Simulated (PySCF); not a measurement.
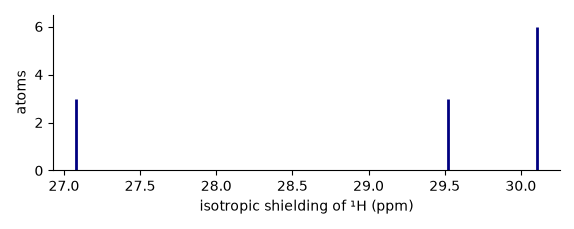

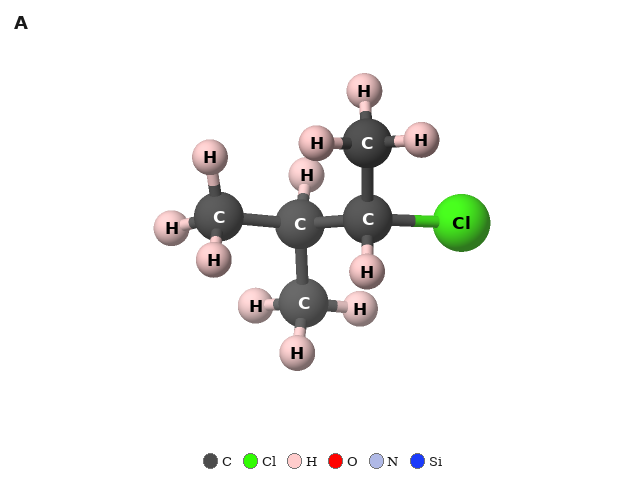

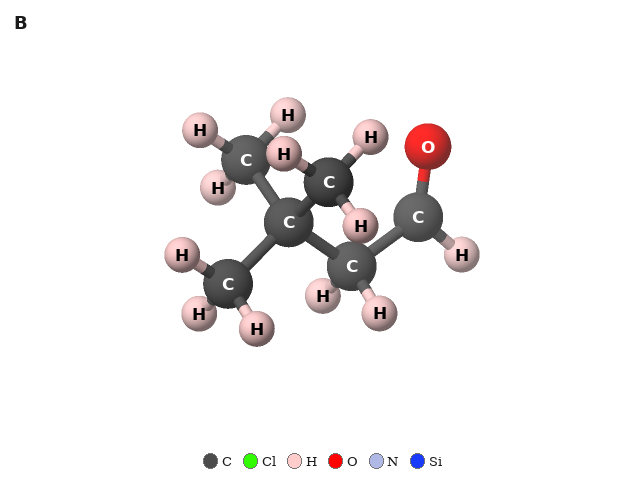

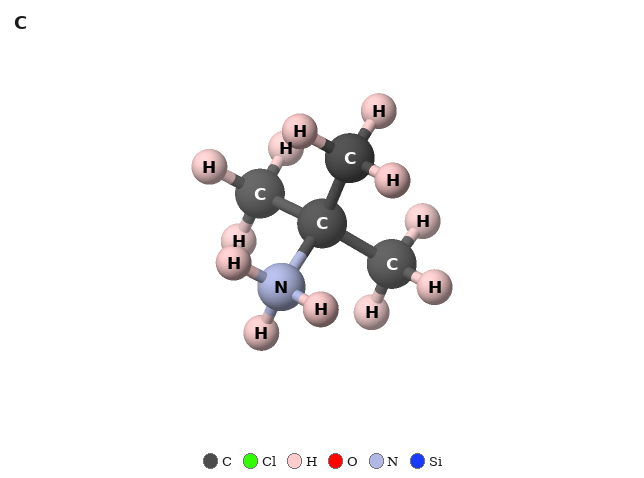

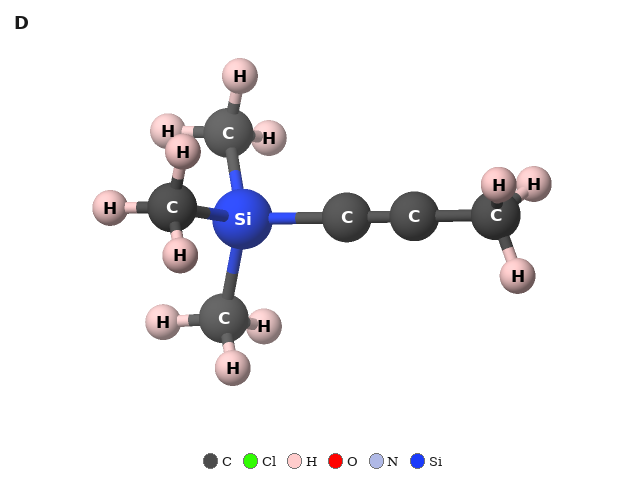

The sticks are computed shieldings of one of the molecules, for one fixed geometry (GFN2-xTB) with near-equal lines merged to their mean. Low shielding means a high chemical shift. Method: GIAO PBE0/pcSseg-1 NMR shielding, non-relativistic, gas phase (PySCF 2.14.0).

Question: Match the spectrum to a structure.

Answer: C, `CC(C)(C)[NH3+]`. Its 12 H atoms give lines at 27.08 (3 atoms), 29.52 (3 atoms), 30.10 (6 atoms) ppm.

The geometry is semi-empirical. Around Si such bond lengths and angles can be off by a tenth of an ångström or more and by several degrees, and values that hang on the shape move with them.

Timing: 4 timed runs behind this (PBE0/pcSseg-1 NMR shielding; inputs of 17 to 19 atoms) took 14 to 35 s of wall time each, on one thread of Intel Xeon 6975P-C or Intel Xeon Platinum 8488C. The hosts were shared with other jobs.
